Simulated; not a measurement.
Run report: GeSe, single-point calculation

- system: GeSe (slab, 4 atoms in the cell)
- method: DFT, PBE, dispersion d3bj, plane waves, PAW, no spin polarisation

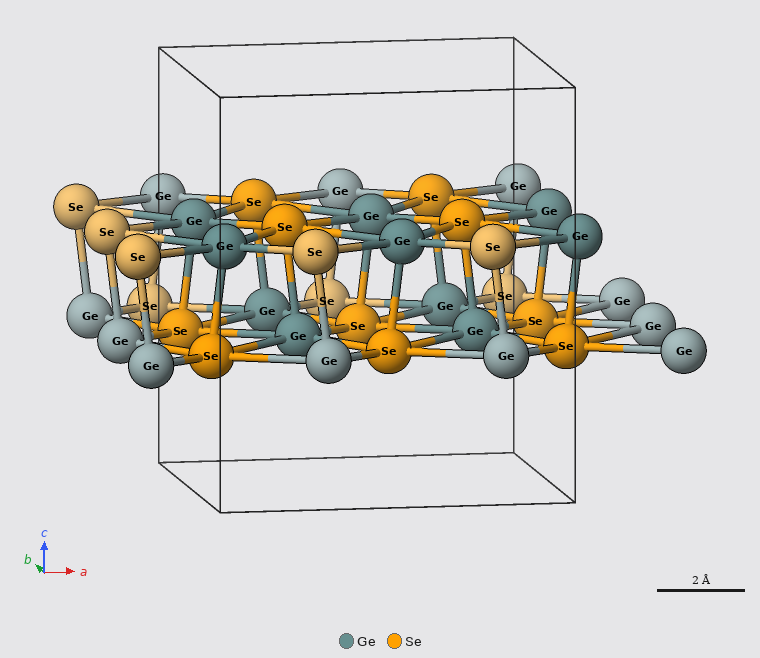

Figure 1. The input geometry (ball-and-stick view of the 2 × 2 repeat of the cell, with the vacuum cut short, seen slightly off an axis; neighbours outside the cell are drawn fainter). An atom can appear more than once, as a periodic image. Near neighbours in the periodic cell (some may lie outside the picture): Ge has 5 Se at 2.56 to 3.08 Å; Se has 5 Ge at 2.56 to 3.08 Å.

Input
```yaml
crystal:
  lattice:
    - [4.1511736224, 0.0, 0.0]
    - [0.0, 3.8821915157, 0.0]
    - [0.0, 0.0, 30.0]
  atoms:
    - { symbol: Ge, position: [0.0670659454, 0.25, 0.5404021254] }
    - { symbol: Ge, position: [0.5670659454, 0.75, 0.4595978746] }
    - { symbol: Se, position: [0.4929340546, 0.75, 0.544282143] }
    - { symbol: Se, position: [-0.0070659454, 0.25, 0.455717857] }
  periodic: [true, true, false]
basis:
  ecutwfc: "600 eV"
kpoints:
  mp_grid: { grid: [6, 8, 1] }
hamiltonian:
  xc: pbe
  dispersion: d3bj
scf:
  occupations: { method: tetrahedron_uncorrected }
output:
  forces: true
  eigenvalues: true
  stress: true
```

Hardware: 2 threads of AMD EPYC (Zen 5), 32 GiB of memory available, shared host.

Command:
```bash
dft run input.yaml --threads 2 --pin off --max-ram 5120MiB --backend cpu --events-out ev --progress --plain --runs-dir out
```

Log
```
band count auto-derived: 37 (N_el = 60.0; filled up to band 30; 36 by the electrons, moments and atoms)
Engine: dft, x86_64-unknown-linux-gnu
Pseudopotentials: kind: paw
Pseudopotential: Ge, paw, valence charge 14, recommended cutoff 420 eV (normal), Ge.paw
Pseudopotential: Se, paw, valence charge 16, recommended cutoff 420 eV (normal), Se.paw
Functional definition: PBE
  parameter kappa = 0.804
  parameter beta = 0.06672455060314922
  exchange = pbe_x(kappa = kappa, mu = beta*pi^2/3)
  correlation = pbe_c(beta = beta)
Crystal: 4 atoms, lattice volume = 483.470 Å³
Basis set: ecut = 600 eV, 16205 PW (Γ), exchange–correlation on 72×64×480 points (8 copies of the dense FFT grid, shifted against one another)
Bands: 37, of which v1, the nominal top of the filled ones, is band 30 counted from 1 (29 counted from 0)
Symmetry: 4 space group operations
Space group: Pmn21 (ITA 31), of the structure as read, at distance tolerance 7.8e-5 Å
k-points: 20 of 48 (time reversal used)
Non-local potential: Ge, projectors of the file, l = 0: 2, l = 1: 2, l = 2: 3, l = 3: 1
Non-local potential: Se, projectors of the file, l = 0: 2, l = 1: 2, l = 2: 3, l = 3: 1
PAW form: soft (Blöchl's): semilocal exchange-correlation on the pseudo side does not see the compensation charge
PAW one-centre angular grid: Ge, 590 points (default); XC on 64 Gauss nodes
PAW one-centre angular grid: Se, 590 points (default); XC on 64 Gauss nodes
Initial density: superposition of atomic densities (neutral atoms: chi_scale 0, normalization atom), corrected by the library's trained network
Initial wavefunctions: pseudopotential atomic-orbital guess
Functional: x = pbe(κ = 0.804, μ = 0.2195149727645171), c = pbe(β = 0.06672455060314922)
SCF iter   1: F=—  HF=-19529.842916 eV  |F-HF|=—  |Δ(HF+E_count)|=         —  Δρ=1.12e-3  dr2=2.98e-2  ethr=1.77e-3  ⟨swp⟩=11.4  Hψ=3967  notcnv=0
preconditioner: auto → Resta (q_TF=auto, 1.927 Å⁻¹)  ε∞=1.6  [insulator: Δε(μ)=1.220 eV  Ē_g=9.382 eV  n_scr=58 (ndim 8)  ℏωp=7.6 eV  f_vac=0.777  ε∞_Penn≈1.6  vacuum switching on, ρ_ref=6.4e-3 e/Å³]
SCF iter   2: F=—  HF=-19529.830082 eV  |F-HF|=—  |Δ(HF+E_count)|=   1.28e-2  Δρ=5.51e-4  dr2=2.71e-3  ethr=4.97e-5  ⟨swp⟩=5.3  Hψ=1946  notcnv=0  defer=30
SCF iter   3: F=—  HF=-19529.829800 eV  |F-HF|=—  |Δ(HF+E_count)|=   2.82e-4  Δρ=2.27e-4  dr2=6.46e-4  ethr=4.51e-6  ⟨swp⟩=3.0  Hψ=1045  notcnv=0  defer=30
SCF iter   4: F=—  HF=-19529.829832 eV  |F-HF|=—  |Δ(HF+E_count)|=   3.25e-5  Δρ=6.12e-5  dr2=2.68e-5  ethr=1.08e-6  ⟨swp⟩=5.0  Hψ=1732  notcnv=0  defer=30
SCF iter   5: F=—  HF=-19529.829863 eV  |F-HF|=—  |Δ(HF+E_count)|=   3.02e-5  Δρ=3.25e-5  dr2=5.96e-6  ethr=4.47e-8  ⟨swp⟩=4.1  Hψ=1713  notcnv=0  defer=30
SCF iter   6: F=—  HF=-19529.829862 eV  |F-HF|=—  |Δ(HF+E_count)|=   2.66e-7  Δρ=7.93e-6  dr2=4.60e-7  ethr=9.93e-9  ⟨swp⟩=5.0  Hψ=1765  notcnv=0  defer=30
SCF iter   7: F=-19529.829862 eV  HF=-19529.829862 eV  |F-HF|=2.15e-8  |Δ(HF+E_count)|=   1.79e-7  Δρ=1.91e-6  dr2=1.53e-8  ethr=1.67e-10  ⟨swp⟩=12.5  Hψ=3376  notcnv=0
SCF 1 converged in 7 iterations: F = -19529.829862 eV  dr2 = 1.53e-8
  greatest PAW one-centre occupation: 1.000 electrons in one spin orbital (limit 2), on the Se atom at site 2 (counted from 0), in its partial waves of l = 2
```

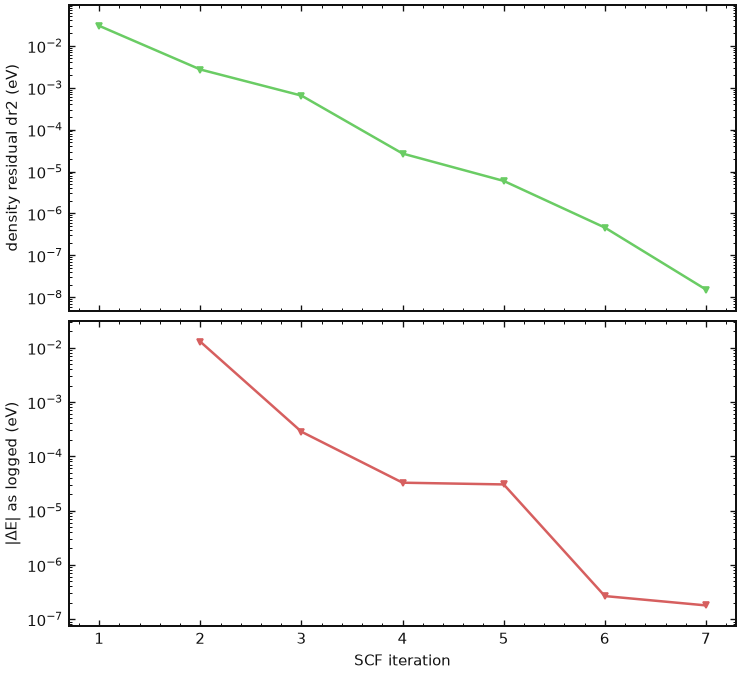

Figure 2. Convergence of the self-consistent field: density residual dr2 and size of the energy change against the SCF iteration. The residual falls at every step.

```
SCF converged after 7 iterations
Free energy (F): -19529.829862 eV
Harris-Foulkes:  -19529.829862 eV  (|F-HF|=2.15e-8)
Internal energy: -19529.829862 eV  (E = F + TS)
E sigma→0 (E₀):  -19529.829862 eV
Fermi energy:    -4.457652 eV
--- Per-component energies (eV) ---
  E_band       = -1823.277809
  E_kinetic    = 455.353748
  E_local      = -129500.179221  (includes V_loc(G=0)·N_el)
  E_nonlocal   = -362.714678
  E_hartree    = 64039.038026
  E_xc         = -358.842316
  E_vxc        = -324.008147  (∫ρ·V_xc dr)
  E_paw        = -7852.394528  (= ΣΔE_a)
  E_vpaw       = -169.793596  (= ΣTr[D̂ρ^β])
  E_aug_tail   = -0.000110  (compensation charges beyond the density's cutoff)
  E_ewald      = 54050.846496
  E_disp       = -0.937279  (pairwise vdW)
  E_smearing   = -0.000000  (= −TS)
  E_closure    = 0.000000  (closes the sum)
  Σ components = -19529.829862   (vs F -19529.829862, Δ=0.00e0)
--- Forces (eV/Å), atoms counted from 1 ---
  atom   1  Ge    -0.00839157    -0.00000000    -0.00716313
  atom   2  Ge    -0.00839157    -0.00000000     0.00716313
  atom   3  Se     0.00839359     0.00000000    -0.00928039
  atom   4  Se     0.00839359     0.00000000     0.00928039
  max |Σ_I F_I| component: 4.03e-6 eV/Å
--- 2D stress c σ (N/m, compression-positive) ---
        1.987266      -0.000000       0.000000
       -0.000000       2.312856       0.000000
        0.000000       0.000000       0.000000
  P = ½ c Tr σ = 2.1501 N/m
--- Band table (eV; the first three rows and the last of 20) ---
  k-point 0: bands = ["-52.0367", "-52.0366", "-52.0355", "-52.0354", "-52.0161", "-52.0160", "-52.0123", "-52.0121", "-52.0062", "-52.0060", "-29.0132", "-29.0055", "-29.0039", "-29.0036", "-28.9936", "-28.9855", "-28.9791", "-28.9753", "-28.9747", "-28.9683", "-18.7566", "-17.3884", "-11.5852", "-10.3744", "-8.4033", "-8.0491", "-7.7150", "-6.5281", "-6.3744", "-5.3221", "-2.8967", "-1.4947 (-1.4947°)", "-0.6069 (-0.6070°)", "-0.4589 (-0.4617°)", "0.0024 (-0.0489°)", "0.0735", "0.6016"]
  k-point 1: bands = ["-52.0367", "-52.0366", "-52.0355", "-52.0353", "-52.0161", "-52.0160", "-52.0123", "-52.0121", "-52.0062", "-52.0060", "-29.0123", "-29.0061", "-29.0041", "-29.0033", "-28.9931", "-28.9857", "-28.9794", "-28.9759", "-28.9741", "-28.9682", "-18.6515", "-17.3362", "-11.8745", "-10.6387", "-8.4710", "-7.9759", "-7.5732", "-6.5845", "-5.9732", "-5.3462", "-2.9141", "-1.0218 (-1.0218°)", "-0.9706 (-0.9706°)", "-0.5557 (-0.5557°)", "-0.3126 (-0.3154°)", "0.1482", "0.6728"]
  k-point 2: bands = ["-52.0367", "-52.0367", "-52.0353", "-52.0352", "-52.0161", "-52.0160", "-52.0123", "-52.0122", "-52.0061", "-52.0060", "-29.0103", "-29.0077", "-29.0047", "-29.0019", "-28.9920", "-28.9864", "-28.9799", "-28.9773", "-28.9725", "-28.9679", "-18.3519", "-17.2290", "-12.4932", "-11.3807", "-8.3472", "-7.6881", "-7.2181", "-6.4325", "-5.4982", "-5.3496", "-2.8468", "-2.1810", "-1.7019", "-0.9562 (-0.9562°)", "-0.4641 (-0.4641°)", "0.0298", "0.1779"]
  k-point 19: bands = ["-52.0368", "-52.0368", "-52.0351", "-52.0351", "-52.0159", "-52.0159", "-52.0123", "-52.0123", "-52.0060", "-52.0060", "-29.0129", "-29.0129", "-29.0025", "-29.0025", "-28.9852", "-28.9852", "-28.9805", "-28.9805", "-28.9685", "-28.9685", "-17.1524", "-17.1524", "-12.0653", "-12.0653", "-9.6714", "-9.6714", "-8.4246", "-8.4246", "-6.4065", "-6.4065", "-1.3370", "-1.3370", "0.4309", "0.4309", "1.5218", "1.5218", "2.8352"]
  ° read free of the cell's end (the report's vacuum.weakly_bound_levels)
```

Summary

| quantity | value |
| --- | --- |
| outcome | converged |
| electrons treated | 60 |
| free energy | −19529.8299 eV |
| Fermi energy | −4.458 eV |
| gap on the k-point mesh | 1.23 eV |
| largest force (length of the vector) | 0.013 eV/Å |
| wall time | 8.6 s (CPU time 17 s) |
| peak memory | 1.1 GiB |

Settings chosen away from the usual ones: scf.occupations.width removed; scf.occupations.method set to tetrahedron_uncorrected (from gaussian); basis.ecutwfc set to 600 eV (from 420).
